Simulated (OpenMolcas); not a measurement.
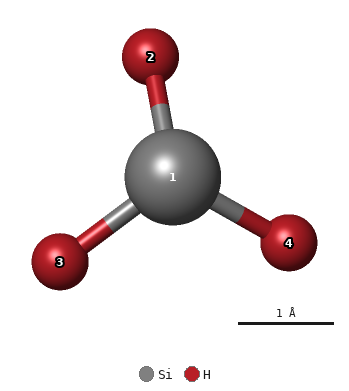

*The structure as given in the input (ball-and-stick view, seen at a tilt; atoms are numbered from 1 in the order of the input).*

Bond lengths as drawn: H–Si 1.49 Å.

## SiH₃ (charge +1): single-point calculation (part 1 of 2)

System: SiH₃, charge +1.
Method: CASSCF/cc-pVTZ (OpenMolcas 26.06).

The geometry is that of the parent species in another charge or spin state. The geometry comes from this level: PBE0-D4/def2-TZVP.

**Input**
```
* H3Si CASSCF
&GATEWAY
BasLib
$CurrDir
Coord
4
angstrom
Si       0.293780      -0.026900      -0.164030
H        0.559150       0.665300       1.123900
H       -0.224040      -1.401650       0.060130
H       -0.628890       0.763250      -1.019990
Basis
cc-pVTZ
Group
NoSym
&SEWARD
&RASSCF
FileOrb
$CurrDir/step1.ScfOrb
Spin
1
Nactel
6 0 0
Inactive
5
Ras2
7
OrbListing
Few
```

Launch command:
```bash
export MOLCAS_MEM=1860
pymolcas step2.inp > step2.log
```

**Output**
```
--- Start Module: gateway ---

                                              &GATEWAY

                       available to each process: 1.9 GB of memory, 1 thread

 Basis Set     1 Label: SI.CC-PVTZ
 Basis set is read from library:.
 basistype.tbl is not found

 Basis Set     2 Label: H.CC-PVTZ
 Basis set is read from library:.
 basistype.tbl is not found

++    Symmetry information:
      ---------------------

                    Character Table for C1

                             E
                    a        1  x, y, xy, Rz, z, xz, Ry, yz, Rx, I
--

++    Basis set information:
      ----------------------

      Basis set label: SI.CC-PVTZ.........

      Electronic valence basis set:
      ------------------
      Associated Effective Charge  14.000000 au
      Associated Actual Charge     14.000000 au
      Nuclear Model: Point charge

      Shell  nPrim  nBasis  Cartesian Spherical Contaminant
         s      15       5        X
         p       9       4        X
         d       2       2                 X
         f       1       1                 X

      Basis set label: H.CC-PVTZ.........

      Electronic valence basis set:
      ------------------
      Associated Effective Charge   1.000000 au
      Associated Actual Charge      1.000000 au
      Nuclear Model: Point charge

      Shell  nPrim  nBasis  Cartesian Spherical Contaminant
         s       5       3        X
         p       2       2        X
         d       1       1                 X
--

++    Molecular structure info:
      -------------------------

                    ************************************************
                    **** Cartesian Coordinates / bohr, angstrom ****
                    ************************************************

     Center  Label                x              y              z                     x              y              z
        1      SI1              0.555164      -0.050834      -0.309972              0.293780      -0.026900      -0.164030
        2      H2               1.056640       1.257235       2.123863              0.559150       0.665300       1.123900
        3      H3              -0.423374      -2.648735       0.113629             -0.224040      -1.401650       0.060130
        4      H4              -1.188430       1.442333      -1.927502             -0.628890       0.763250      -1.019990

                    ***************************************
                    *    InterNuclear Distances / bohr    *
                    ***************************************

               1 SI1           2 H2            3 H3            4 H4
    1 SI1      0.000000
    2 H2       2.808216        0.000000
    3 H3       2.808214        4.635524        0.000000
    4 H4       2.808215        4.635532        4.635554        0.000000

                    *******************************************
                    *    InterNuclear Distances / angstrom    *
                    *******************************************

               1 SI1           2 H2            3 H3            4 H4
    1 SI1      0.000000
    2 H2       1.486044        0.000000
    3 H3       1.486043        2.453014        0.000000
    4 H4       1.486043        2.453018        2.453030        0.000000

                    **************************************
                    *    Valence Bond Angles / degree    *
                    **************************************
                          Atom centers                 Phi
                      2 H2       1 SI1      3 H3       111.25
                      2 H2       1 SI1      4 H4       111.25
                      3 H3       1 SI1      4 H4       111.25
--

            Nuclear Potential Energy             15.60329600 au

--- Stop Module: gateway /rc=_RC_ALL_IS_WELL_ ---

--- Start Module: seward ---

                                              &SEWARD

                       available to each process: 1.9 GB of memory, 1 thread

               SEWARD will generate:
                  Multipole Moment integrals up to order  2
                  Kinetic Energy integrals
                  Nuclear Attraction integrals (point charge)
                  One-Electron Hamiltonian integrals
                  Velocity integrals
                  Orbital angular momentum around (  0.4830  -0.0442  -0.2697 )
                  Velocity quadrupole around (  0.4830  -0.0442  -0.2697 )
                  Two-Electron Repulsion integrals

                   Integrals are discarded if absolute value <: 1.00E-14
                   Integral cutoff threshold is set to       <: 1.00E-16

            Nuclear Potential Energy             15.60329600 au

      Basis set specifications :
      Symmetry species         a
      Basis functions           76

--- Stop Module: seward /rc=_RC_ALL_IS_WELL_ ---
--- Module seward spent 1 second ---

--- Start Module: rasscf ---

                                              &RASSCF

                       available to each process: 1.9 GB of memory, 1 thread

      Header of the ONEINT file:
      --------------------------

      OrdInt status: non-squared

      Cartesian coordinates in angstrom:
      -----------------------------------------------------
      No.  Label        X            Y            Z
      -----------------------------------------------------
       1   SI1        0.29378000  -0.02690000  -0.16403000
       2   H2         0.55915000   0.66530000   1.12390000
       3   H3        -0.22404000  -1.40165000   0.06013000
       4   H4        -0.62889000   0.76325000  -1.01999000
      -----------------------------------------------------
      Nuclear repulsion energy =   15.60329600

++    Wave function specifications:
      -----------------------------

      Number of closed shell electrons          10
      Number of electrons in active shells       6
      Max number of holes in RAS1 space          0
      Max nr of electrons in RAS3 space          0
      Number of inactive orbitals                5
      Number of active orbitals                  7
      Number of secondary orbitals              64
      Spin quantum number                      0.0
      State symmetry                             1
--

++    Orbital specifications:
      -----------------------

      Symmetry species                           1
                                                 a
      Frozen orbitals                            0
      Inactive orbitals                          5
      Active orbitals                            7
      RAS1 orbitals                              0
      RAS2 orbitals                              7
      RAS3 orbitals                              0
      Secondary orbitals                        64
      Deleted orbitals                           0
      Number of basis functions                 76
--

++    CI expansion specifications:
      ----------------------------

      Number of CSFs                           490
      Number of spin combinations              630
      Number of determinants                  1225
      Number of root(s) required                 1
      Root chosen for geometry opt.              1
      CI root used                               1

      highest root included in the CI            1
      max. size of the explicit Hamiltonian    200
--

++    Optimization specifications:
      ----------------------------

      RASSCF algorithm: Conventional
      Maximum number of macro iterations       200
      Maximum number of SX iterations          100
      Threshold for RASSCF energy            1.000E-08
      Threshold for max MO rotation          1.000E-01
      Threshold for max BLB element          1.000E-04
      Level shift parameter                  5.000E-01
      Make Quasi-Newton update
--

      The MO-coefficients are taken from the file:
      step1.ScfOrb
      Title: SCF orbitals

      Total molecular charge    1.00

      ************************************************************************************************************************
      *                                            Wave function control section                                             *
      ************************************************************************************************************************

                                         RASSCF iterations: Energy and convergence statistics
                                         ----------------------------------------------------

          iter iter root      energy       change     param      element    value   shift minimum  type update hh:mm:ss
 Nr of preliminary CI iterations:   3
        1   1   18    1  -290.34467807    0.00E+00   5.68E-01*   8  23 1  6.19E-03*  0.00   0.00    SX    NO    0:00:00
        2   4   20    1  -290.37767146   -3.30E-02* -1.08E-01*   7  47 1 -1.41E-02*  0.00   0.00    SX    NO    0:00:00
        3   3   13    1  -290.38310401   -5.43E-03*  5.52E-02    8  48 1  6.01E-03*  0.00   0.00    SX    NO    0:00:00
        4   3   13    1  -290.38471968   -1.62E-03*  3.98E-02    7  14 1 -3.04E-03*  0.00   0.00    SX    NO    0:00:00
        5   3   12    1  -290.38534528   -6.26E-04*  4.74E-02    8  15 1 -2.42E-03*  0.00   2.50    LS   YES    0:00:00
        6   4   11    1  -290.38573675   -3.91E-04*  3.45E-02    8  48 1 -2.11E-03*  0.00   1.48    QN   YES    0:00:00
        7   3   11    1  -290.38588664   -1.50E-04*  2.42E-02    8  48 1 -1.56E-03*  0.00   1.67    QN   YES    0:00:00
        8   4   11    1  -290.38595542   -6.88E-05*  7.45E-03    7  47 1  3.94E-04*  0.00   1.41    QN   YES    0:00:00
        9   3   11    1  -290.38597091   -1.55E-05*  2.72E-03    7  24 1  3.31E-04*  0.00   1.30    QN   YES    0:00:00
       10   3   10    1  -290.38597308   -2.18E-06*  1.03E-03    7  24 1  1.55E-04*  0.00   1.26    QN   YES    0:00:00
       11   3   10    1  -290.38597344   -3.56E-07*  2.96E-03    8  45 1  4.39E-05   0.00   1.66    QN   YES    0:00:00
       12   4   10    1  -290.38597392   -4.75E-07*  2.02E-01*   8  23 1 -1.02E-04*  0.00   2.50    QN   YES    0:00:00
       13   6   13    1  -290.38585892    1.15E-04*  9.20E-02    8  23 1 -1.03E-02*  0.00   0.44    QN   YES    0:00:00
       14   4   13    1  -290.38597581   -1.17E-04* -5.44E-02    8  23 1 -5.59E-03*  0.00   2.50    SX   YES    0:00:00
       15   4   13    1  -290.38650853   -5.33E-04* -2.86E-01*   8  23 1 -2.96E-03*  0.00   2.50    QN   YES    0:00:00
       16   4   14    1  -290.38729198   -7.83E-04*  9.83E-02    7  24 1  1.21E-02*  0.00   0.68    QN   YES    0:00:00
       17   4   13    1  -290.38781087   -5.19E-04*  1.30E-02    7  24 1  7.65E-03*  0.00   1.08    QN   YES    0:00:00
       18   3   13    1  -290.38779864    1.22E-05*  2.52E-02    7  24 1  7.73E-03*  0.00  -0.00    SX   YES    0:00:00
       19   4   12    1  -290.38831511   -5.16E-04*  3.16E-02    7  24 1  4.76E-03*  0.00   2.50    LS   YES    0:00:00
       20   3   12    1  -290.38868520   -3.70E-04*  3.70E-02    6  33 1 -1.08E-03*  0.00   1.62    QN   YES    0:00:00
       21   3   11    1  -290.38882164   -1.36E-04* -1.10E-02    6  49 1  6.25E-04*  0.00   1.27    QN   YES    0:00:00
       22   3   10    1  -290.38883837   -1.67E-05*  3.48E-03    8  48 1 -3.91E-04*  0.00   1.31    QN   YES    0:00:00
       23   3    9    1  -290.38884141   -3.04E-06*  2.37E-03    8  15 1 -1.51E-04*  0.00   1.41    QN   YES    0:00:00
       24   3    9    1  -290.38884230   -8.89E-07* -2.08E-03    8  15 1 -5.55E-05   0.00   1.54    QN   YES    0:00:00
       25   3    9    1  -290.38884278   -4.77E-07*  2.87E-03    8  28 1 -6.91E-05   0.00   1.86    QN   YES    0:00:00
       26   3    9    1  -290.38884321   -4.32E-07* -2.87E-03    8  28 1 -7.96E-05   0.00   1.72    QN   YES    0:00:00
       27   3    9    1  -290.38884350   -2.97E-07* -1.88E-03    8  15 1  6.38E-05   0.00   1.59    QN   YES    0:00:00
       28   3    9    1  -290.38884365   -1.45E-07*  8.21E-04    8  15 1  3.52E-05   0.00   1.49    QN   YES    0:00:00
       29   3    8    1  -290.38884371   -6.09E-08* -5.31E-04    8  62 1 -2.82E-05   0.00   1.63    QN   YES    0:00:00
       30   3    8    1  -290.38884375   -4.08E-08*  9.86E-04    8  28 1  2.42E-05   0.00   1.89    QN   YES    0:00:00
       31   3    8    1  -290.38884379   -4.19E-08*  1.59E-03    8  15 1 -2.07E-05   0.00   1.91    QN   YES    0:00:00
       32   3    8    1  -290.38884384   -4.55E-08*  2.47E-03    8  62 1  2.59E-05   0.00   1.98    QN   YES    0:00:00
       33   3    8    1  -290.38884390   -5.67E-08* -4.14E-03    8  62 1  4.66E-05   0.00   2.13    QN   YES    0:00:00
       34   4    9    1  -290.38884398   -8.54E-08* -6.94E-03    8  62 1  6.14E-05   0.00   2.20    QN   YES    0:00:00
       35   4    9    1  -290.38884411   -1.33E-07* -9.39E-03    8  28 1 -6.79E-05   0.00   2.09    QN   YES    0:00:00
       36   4    9    1  -290.38884428   -1.67E-07* -7.76E-03    8  28 1 -6.10E-05   0.00   1.83    QN   YES    0:00:00
       37   4    8    1  -290.38884441   -1.29E-07*  2.48E-03    8  22 1 -4.14E-05   0.00   1.55    QN   YES    0:00:00
       38   3    7    1  -290.38884446   -5.16E-08* -3.55E-04    8  22 1 -1.70E-05   0.00   1.37    QN   YES    0:00:00
       39   3    6    1  -290.38884447   -1.22E-08* -4.85E-04    8  15 1 -6.96E-06   0.00   1.40    QN   YES    0:00:00
       40   3    6    1  -290.38884448   -3.71E-09   7.92E-05    8  15 1 -5.32E-06   0.00   1.50    QN   YES    0:00:00
      Convergence after 40 iterations
       41   1    6    1  -290.38884448   -1.23E-09   7.92E-05    8  49 1 -4.51E-06   0.00   1.50    QN   YES    0:00:00

      ************************************************************************************************************************
                                                      Wave function printout:
                       occupation of active orbitals, and spin coupling of open shells (u,d: Spin up or down)
      ************************************************************************************************************************

      Note: transformation to natural orbitals
      has been made, which may change the order of the CSFs.

      printout of CI-coefficients larger than  0.05 for root  1
      energy=    -290.388844
      conf/sym  1111111     Coeff  Weight
             1  2220000  -0.97628 0.95312
            14  2202000   0.05532 0.00306
            15  220ud00  -0.06225 0.00387
            16  2200200   0.06592 0.00435
            23  2200002   0.05996 0.00359
            35  u2dud00  -0.05226 0.00273
            44  2022000   0.06968 0.00486
            49  2020020   0.05761 0.00332
            57  ud2u0d0  -0.09130 0.00834

      Natural orbitals and occupation numbers for root  1
      sym 1:   1.977120   1.966576   1.961149   0.040997   0.021484   0.022536   0.010137

      ************************************************************************************************************************
      *                                                    Final results                                                     *
      ************************************************************************************************************************

++    Final optimization conditions:
      ------------------------------

      Average CI energy                            -290.38884448
      RASSCF energy for state  1                   -290.38884448
      Super-CI energy                                -0.00000000
      RASSCF energy change                            0.00000000
      Max change in MO coefficients              -1.951E-04
      Max non-diagonal density matrix element     7.924E-05
      Maximum BLB matrix element                 -4.506E-06
      (orbital pair   8,  49 in symmetry   1)
      Norm of electronic gradient            1.188E-05
--

      Final state energy(ies):
      ------------------------

::    RASSCF root number  1 Total energy:   -290.38884448

++    Molecular orbitals:
      -------------------

      Pseudonatural active orbitals and approximate occupation numbers

      Molecular orbitals for symmetry species 1: a

      Orbital                 1         2         3         4         5         6         7         8         9        10
      Energy           -69.1170   -6.4619   -4.5673   -4.5648   -4.5647   -0.9632   -0.7508   -0.7619    0.0037    0.2547
      Occ. No.           2.0000    2.0000    2.0000    2.0000    2.0000    1.9771    1.9666    1.9611    0.0410    0.0215
```

The OpenMolcas run behind this (4 atoms in its input) took 11 s (wall time) on one thread of Arm Neoverse V1. The host was shared, so the time is rough.
